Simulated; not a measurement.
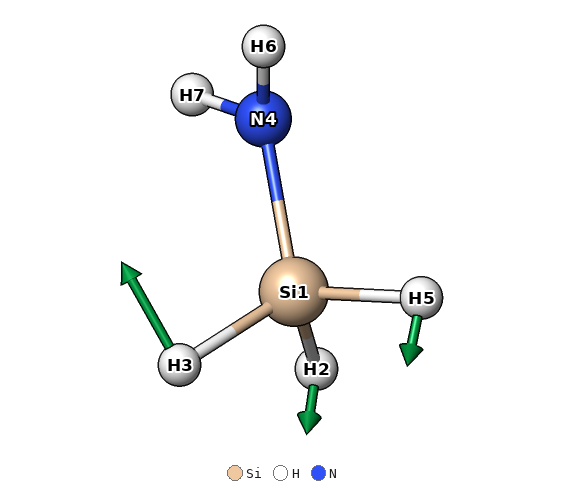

The arrows show one normal mode. Harmonic vibrations computed with RKS PBE0-D4/def2-TZVP at a stationary point of the same level.

Q: What kind of motion is it?

A: Mostly H–Si–N bending.

Q: Estimate its harmonic wavenumber.

A: 701 cm⁻¹; it is mode 4 of 15 counted from the lowest.

The PBE0-D4/def2-TZVP vibrational analysis behind this (7 atoms in its input) needed 14 s (wall time) on 4 threads (processor not recorded). The program was a development build.
